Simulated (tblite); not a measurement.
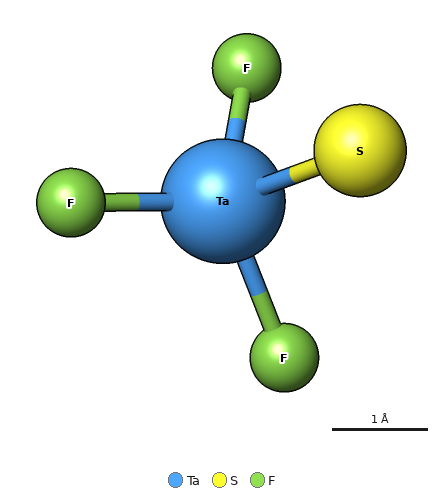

*The starting structure (ball-and-stick view, seen at a tilt). Sticks mark near contacts.*

Geometry relaxation of TaSF3

- system: TaSF3
- method: GFN2-xTB, R-SCC (tblite 0.8.0)

The geometry comes from this level: GFN2-xTB.

The program's output
```
step      energy/Eh       max grad     grad norm
   0    -19.608585834    1.873e-04    3.689e-04
   1    -19.608585961    1.509e-04    3.239e-04
   2    -19.608586186    1.317e-04    2.609e-04
   3    -19.608586513    1.450e-04    2.381e-04
   4    -19.608586669    1.307e-04    2.764e-04
   5    -19.608586760    1.113e-04    2.576e-04
   6    -19.608586893    1.122e-04    2.019e-04
   7    -19.608586983    1.030e-04    1.861e-04
   8    -19.608587042    1.188e-04    1.820e-04
   9    -19.608587097    8.589e-05    1.553e-04
  10    -19.608587135    7.382e-05    1.173e-04
  11    -19.608587159    5.332e-05    9.534e-05
  12    -19.608587174    5.717e-05    8.434e-05
  13    -19.608587185    4.339e-05    7.242e-05
  14    -19.608587194    5.146e-05    7.051e-05
  15    -19.608587205    5.885e-05    8.699e-05
  16    -19.608587223    6.379e-05    1.165e-04
  17    -19.608587251    9.907e-05    1.413e-04
  18    -19.608587289    1.092e-04    1.352e-04
  19    -19.608587313    7.256e-05    8.941e-05
  20    -19.608587325    2.724e-05    6.152e-05
converged: True - Optimization terminated successfully.
final geometry (angstrom)
Ta    -0.000215     0.001109    -0.231469
S      0.009250    -0.016262     2.006243
F      1.809754     0.010123    -0.599724
F     -0.912304     1.570772    -0.574848
F     -0.906475    -1.565732    -0.600212
Energy: -51482.33817757 kJ/mol
  MO   occupation   energy/eV
  12     2.0000     -14.8315
  13     2.0000     -14.7684
  14     2.0000     -12.6656
  15     2.0000     -11.4254
  16     2.0000     -11.4245
  17     0.0000      -8.8646
  18     0.0000      -8.8614
  19     0.0000      -7.5521
  20     0.0000      -7.1523
Dipole moment: 4.1159 D, components -0.0098 0.0251 -4.1158
Charges: Ta1=+1.2791 S2=-0.1879 F3=-0.3638 F4=-0.3636 F5=-0.3638
```

Trajectory as extended XYZ (Å, eV, eV/Å), 21 frames, from step=0 to step=20
```
5
Properties=species:S:1:pos:R:3:forces:R:3 step=0 energy=-533.57680
Ta    0.0002    0.0009   -0.2323   -0.0010   0.0026   0.0096
S     0.0117   -0.0188    2.0055   -0.0045   0.0047   0.0018
F     1.8098    0.0120   -0.5968    0.0073  -0.0005  -0.0082
F    -0.9129    1.5698   -0.5776    0.0007   0.0000   0.0026
F    -0.9087   -1.5639   -0.5987   -0.0026  -0.0067  -0.0059
5
Properties=species:S:1:pos:R:3:forces:R:3 step=1 energy=-533.57681
Ta    0.0002    0.0009   -0.2322   -0.0004   0.0016   0.0072
S     0.0117   -0.0187    2.0055   -0.0043   0.0046   0.0034
F     1.8098    0.0120   -0.5969    0.0061  -0.0006  -0.0078
F    -0.9129    1.5698   -0.5776    0.0006   0.0002   0.0027
F    -0.9088   -1.5640   -0.5988   -0.0019  -0.0057  -0.0055
5
Properties=species:S:1:pos:R:3:forces:R:3 step=2 energy=-533.57681
Ta    0.0002    0.0010   -0.2320    0.0005  -0.0002   0.0034
S     0.0115   -0.0186    2.0055   -0.0041   0.0043   0.0054
F     1.8100    0.0120   -0.5971    0.0038  -0.0008  -0.0068
F    -0.9129    1.5698   -0.5776    0.0004   0.0005   0.0027
F    -0.9088   -1.5641   -0.5989   -0.0006  -0.0038  -0.0046
5
Properties=species:S:1:pos:R:3:forces:R:3 step=3 energy=-533.57682
Ta    0.0002    0.0010   -0.2316    0.0023  -0.0036  -0.0028
S     0.0113   -0.0183    2.0058   -0.0035   0.0037   0.0075
F     1.8103    0.0119   -0.5975   -0.0009  -0.0011  -0.0046
F    -0.9129    1.5698   -0.5774    0.0001   0.0010   0.0027
F    -0.9089   -1.5644   -0.5993    0.0021   0.0001  -0.0027
5
Properties=species:S:1:pos:R:3:forces:R:3 step=4 energy=-533.57683
Ta    0.0002    0.0011   -0.2313    0.0033  -0.0057  -0.0056
S     0.0110   -0.0181    2.0061   -0.0028   0.0030   0.0067
F     1.8106    0.0119   -0.5980   -0.0046  -0.0014  -0.0027
F    -0.9128    1.5698   -0.5772    0.0001   0.0010   0.0026
F    -0.9090   -1.5647   -0.5996    0.0040   0.0031  -0.0011
5
Properties=species:S:1:pos:R:3:forces:R:3 step=5 energy=-533.57683
Ta    0.0002    0.0010   -0.2312    0.0032  -0.0056  -0.0046
S     0.0108   -0.0179    2.0063   -0.0024   0.0026   0.0041
F     1.8107    0.0118   -0.5982   -0.0057  -0.0014  -0.0017
F    -0.9128    1.5699   -0.5771    0.0004   0.0005   0.0026
F    -0.9089   -1.5648   -0.5997    0.0046   0.0040  -0.0004
5
Properties=species:S:1:pos:R:3:forces:R:3 step=6 energy=-533.57683
Ta    0.0003    0.0008   -0.2311    0.0020  -0.0038  -0.0009
S     0.0106   -0.0176    2.0066   -0.0018   0.0019  -0.0012
F     1.8107    0.0117   -0.5986   -0.0058  -0.0013  -0.0007
F    -0.9128    1.5699   -0.5769    0.0011  -0.0008   0.0026
F    -0.9088   -1.5649   -0.6000    0.0044   0.0040   0.0003
5
Properties=species:S:1:pos:R:3:forces:R:3 step=7 energy=-533.57683
Ta    0.0005    0.0006   -0.2311    0.0003  -0.0008   0.0026
S     0.0103   -0.0174    2.0069   -0.0013   0.0014  -0.0053
F     1.8106    0.0117   -0.5989   -0.0042  -0.0011  -0.0003
F    -0.9127    1.5699   -0.5767    0.0019  -0.0021   0.0025
F    -0.9087   -1.5649   -0.6001    0.0034   0.0027   0.0005
5
Properties=species:S:1:pos:R:3:forces:R:3 step=8 energy=-533.57684
Ta    0.0005    0.0005   -0.2311   -0.0011   0.0016   0.0038
S     0.0102   -0.0172    2.0069   -0.0010   0.0011  -0.0061
F     1.8105    0.0116   -0.5990   -0.0023  -0.0009  -0.0003
F    -0.9127    1.5699   -0.5766    0.0022  -0.0028   0.0023
F    -0.9085   -1.5648   -0.6002    0.0022   0.0010   0.0003
5
Properties=species:S:1:pos:R:3:forces:R:3 step=9 energy=-533.57684
Ta    0.0006    0.0004   -0.2311   -0.0022   0.0035   0.0026
S     0.0101   -0.0171    2.0069   -0.0007   0.0007  -0.0044
F     1.8103    0.0115   -0.5991   -0.0002  -0.0007  -0.0004
F    -0.9126    1.5698   -0.5764    0.0022  -0.0027   0.0021
F    -0.9084   -1.5647   -0.6002    0.0010  -0.0008   0.0001
5
Properties=species:S:1:pos:R:3:forces:R:3 step=10 energy=-533.57684
Ta    0.0006    0.0004   -0.2310   -0.0024   0.0038   0.0000
S     0.0100   -0.0170    2.0068   -0.0005   0.0005  -0.0015
F     1.8102    0.0115   -0.5992    0.0008  -0.0007  -0.0003
F    -0.9125    1.5697   -0.5763    0.0017  -0.0018   0.0017
F    -0.9082   -1.5646   -0.6003    0.0004  -0.0017   0.0001
5
Properties=species:S:1:pos:R:3:forces:R:3 step=11 energy=-533.57684
Ta    0.0006    0.0004   -0.2310   -0.0019   0.0027  -0.0023
S     0.0099   -0.0169    2.0067   -0.0003   0.0003   0.0008
F     1.8101    0.0114   -0.5993    0.0008  -0.0008   0.0000
F    -0.9124    1.5697   -0.5762    0.0009  -0.0005   0.0013
F    -0.9081   -1.5646   -0.6003    0.0005  -0.0017   0.0002
5
Properties=species:S:1:pos:R:3:forces:R:3 step=12 energy=-533.57684
Ta    0.0005    0.0005   -0.2309   -0.0011   0.0013  -0.0029
S     0.0098   -0.0168    2.0067   -0.0002   0.0001   0.0015
F     1.8101    0.0114   -0.5994    0.0003  -0.0009   0.0002
F    -0.9124    1.5696   -0.5761    0.0001   0.0008   0.0009
F    -0.9081   -1.5647   -0.6003    0.0008  -0.0013   0.0004
5
Properties=species:S:1:pos:R:3:forces:R:3 step=13 energy=-533.57684
Ta    0.0005    0.0006   -0.2310   -0.0004   0.0000  -0.0022
S     0.0098   -0.0168    2.0067   -0.0001   0.0000   0.0009
F     1.8101    0.0113   -0.5994   -0.0002  -0.0010   0.0003
F    -0.9123    1.5696   -0.5760   -0.0006   0.0019   0.0005
F    -0.9080   -1.5647   -0.6004    0.0012  -0.0010   0.0005
5
Properties=species:S:1:pos:R:3:forces:R:3 step=14 energy=-533.57684
Ta    0.0004    0.0006   -0.2310    0.0001  -0.0008  -0.0007
S     0.0097   -0.0167    2.0067    0.0000   0.0000  -0.0003
F     1.8101    0.0113   -0.5995   -0.0004  -0.0010   0.0003
F    -0.9123    1.5696   -0.5759   -0.0010   0.0027   0.0002
F    -0.9080   -1.5648   -0.6004    0.0013  -0.0008   0.0004
5
Properties=species:S:1:pos:R:3:forces:R:3 step=15 energy=-533.57684
Ta    0.0004    0.0007   -0.2311    0.0003  -0.0012   0.0012
S     0.0097   -0.0167    2.0067    0.0000  -0.0001  -0.0017
F     1.8101    0.0112   -0.5995   -0.0004  -0.0010   0.0002
F    -0.9123    1.5696   -0.5758   -0.0012   0.0030  -0.0001
F    -0.9079   -1.5648   -0.6003    0.0013  -0.0007   0.0003
5
Properties=species:S:1:pos:R:3:forces:R:3 step=16 energy=-533.57684
Ta    0.0003    0.0007   -0.2312    0.0003  -0.0012   0.0033
S     0.0097   -0.0166    2.0067    0.0001  -0.0001  -0.0030
F     1.8100    0.0111   -0.5995   -0.0003  -0.0010   0.0001
F    -0.9123    1.5698   -0.5757   -0.0013   0.0031  -0.0004
F    -0.9077   -1.5649   -0.6003    0.0012  -0.0008   0.0001
5
Properties=species:S:1:pos:R:3:forces:R:3 step=17 energy=-533.57684
Ta    0.0002    0.0008   -0.2313    0.0001  -0.0008   0.0051
S     0.0095   -0.0165    2.0066    0.0002  -0.0003  -0.0038
F     1.8099    0.0109   -0.5995   -0.0001  -0.0009  -0.0002
F    -0.9123    1.5700   -0.5755   -0.0011   0.0027  -0.0008
F    -0.9074   -1.5651   -0.6003    0.0010  -0.0008  -0.0002
5
Properties=species:S:1:pos:R:3:forces:R:3 step=18 energy=-533.57684
Ta    0.0000    0.0010   -0.2315   -0.0004   0.0001   0.0056
S     0.0094   -0.0164    2.0064    0.0004  -0.0004  -0.0031
F     1.8098    0.0105   -0.5996   -0.0001  -0.0006  -0.0005
F    -0.9123    1.5704   -0.5751   -0.0005   0.0015  -0.0013
F    -0.9069   -1.5654   -0.6002    0.0008  -0.0006  -0.0006
5
Properties=species:S:1:pos:R:3:forces:R:3 step=19 energy=-533.57684
Ta   -0.0002    0.0011   -0.2315   -0.0008   0.0008   0.0037
S     0.0093   -0.0163    2.0063    0.0005  -0.0006  -0.0009
F     1.8098    0.0102   -0.5997   -0.0005  -0.0005  -0.0006
F    -0.9123    1.5707   -0.5749    0.0000   0.0004  -0.0015
F    -0.9066   -1.5656   -0.6002    0.0008  -0.0002  -0.0007
5
Properties=species:S:1:pos:R:3:forces:R:3 step=20 energy=-533.57684
Ta   -0.0002    0.0011   -0.2315   -0.0009   0.0010   0.0013
S     0.0092   -0.0163    2.0062    0.0006  -0.0006   0.0011
F     1.8097    0.0101   -0.5997   -0.0009  -0.0004  -0.0004
F    -0.9123    1.5708   -0.5748    0.0004  -0.0002  -0.0014
F    -0.9065   -1.5657   -0.6002    0.0009   0.0002  -0.0006
```

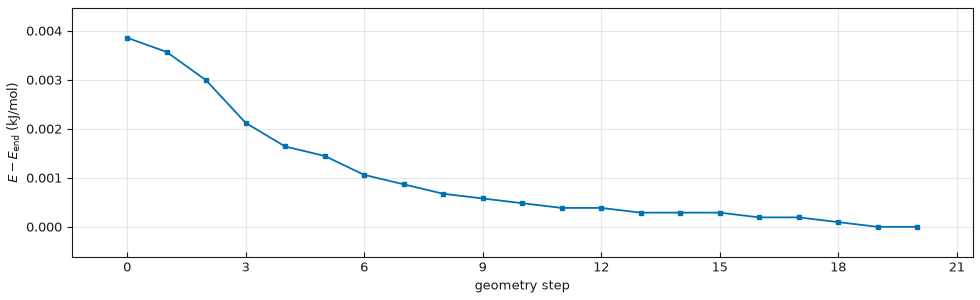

*Progress of the relaxation, step by step (steps are counted from 0).*

The energy falls by next to nothing (0.0 kJ/mol) in 20 geometry steps. Largest force component: 0.0096 eV/Å at the start, 0.0014 eV/Å at the end. No atom moves by more than 0.005 Å after the best rigid fit.

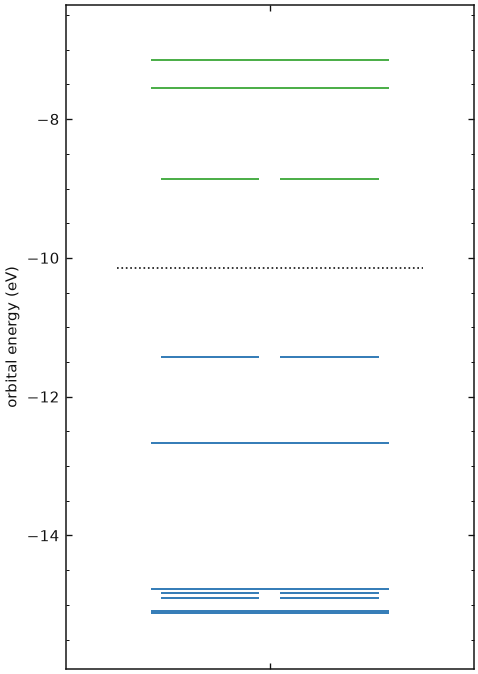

*Orbital energies near the frontier; the dotted line parts filled from empty levels, and levels within 0.02 eV of each other stand side by side.*

Highest filled −11.42 eV, lowest empty −8.86 eV, 2.56 eV apart.

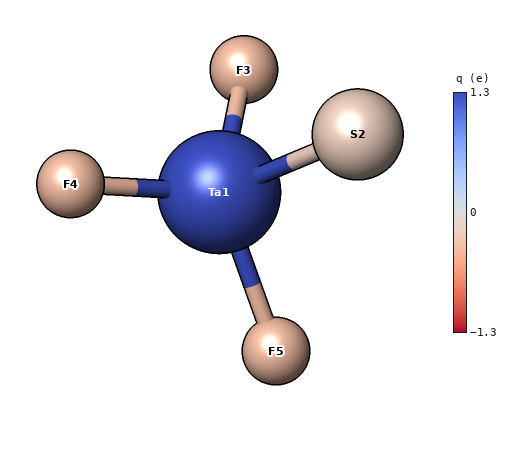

*Mulliken charges, as the colour of each atom (ball-and-stick view, seen at a tilt; atoms are numbered from 1 in the order of the input).*

By element: Ta +1.28, S −0.19 and F −0.36 e.

The run was set up as follows.

Input (xtb_job.py)
```python
"""GFN2-xTB geometry optimisation"""
import json
import numpy as np
from tblite.interface import Calculator
from tblite.interface import symbols_to_numbers
from scipy.optimize import minimize

symbols = list(map(str, np.loadtxt("input.xyz", skiprows=2, usecols=0, dtype=str, ndmin=1)))
numbers = np.array(symbols_to_numbers(symbols))
positions = np.loadtxt("input.xyz", skiprows=2, usecols=(1, 2, 3), ndmin=2) / 0.52917721

tb = Calculator("GFN2-xTB", numbers, positions, charge=0, uhf=0)
tb.set("verbosity", 0)
tb.set("accuracy", 0.01)
last, frames, energies, grads = [None], [], [], []

def fun(x):
    tb.update(x.reshape(-1, 3))
    last[0] = tb.singlepoint(last[0])
    return float(last[0].get('energy')), last[0].get('gradient').ravel()

def show(x):
    e, g = fun(x)
    frames.append(x.reshape(-1, 3).tolist())
    energies.append(e)
    grads.append(g.reshape(-1, 3).tolist())
    print(f"{len(energies) - 1:4d} {e:16.9f} {np.abs(g).max():12.3e} {np.linalg.norm(g):12.3e}")

print("step      energy/Eh       max grad     grad norm")
show(positions.ravel())
opt = minimize(fun, positions.ravel(), jac=True, method="BFGS", callback=show, options={"gtol": 3e-05, "maxiter": 500})
print("converged:", opt.success, "-", opt.message)
fun(opt.x)
res = last[0]
final = opt.x.reshape(-1, 3)
print("final geometry (angstrom)")
for s, p in zip(symbols, final * 0.529177210903):
    print(f"{s:<2} {p[0]:12.6f} {p[1]:12.6f} {p[2]:12.6f}")
print(f"Energy: {res.get('energy') * 2625.4996:.8f} kJ/mol")
eps = np.atleast_2d(res.get("orbital-energies")) * 27.211386
occ = np.atleast_2d(res.get("orbital-occupations"))
filled = occ.sum(axis=0) if eps.shape[0] == 1 else occ[0]
homo = np.nonzero(filled > 0.5)[0].max()
print("  MO   occupation   energy/eV")
for i in range(max(0, homo - 4), min(eps.shape[1], homo + 5)):
    print(f"{i + 1:4d} {filled[i]:10.4f} {eps[0, i]:12.4f}")
mu = res.get("dipole") * 2.541746
print(f"Dipole moment: {np.linalg.norm(mu):.4f} D, components " + " ".join(f"{c:.4f}" for c in mu))
q = res.get("charges")
print("Charges:", " ".join(f"{s}{i + 1}={c:+.4f}" for i, (s, c) in enumerate(zip(symbols, q))))
out = {k: np.asarray(res.get(k)).tolist() for k in ("energy", "gradient", "charges", "dipole", "orbital-energies", "orbital-occupations")}
out.update(symbols=symbols, positions=(positions * 0.529177210903).tolist(), final=final.tolist(), frames=frames, step_energies=energies, grads=grads, success=bool(opt.success))
json.dump(out, open("results.json", "w"))
```

File input.xyz
```
5
TaSF3
Ta     0.000190     0.000920    -0.232280
S      0.011700    -0.018780     2.005450
F      1.809760     0.011980    -0.596790
F     -0.912900     1.569790    -0.577650
F     -0.908740    -1.563900    -0.598740
```

Run as:
```bash
python xtb_job.py
```

Results in brief

| quantity | value |
| --- | --- |
| outcome | converged |
| total energy | −19.608587 hartree |
| basis functions | 30 |
| largest force | 0.002 eV/Å |
| HOMO | −11.42 eV |
| LUMO | −8.86 eV |
| dipole moment | 4.12 D |
| hardware | 1 thread of Intel Xeon @ 2.50GHz (Skylake/Cascade Lake), 189 GiB of memory available, shared host |
| wall time | 1.5 s |
| peak memory | 0.082 GiB |
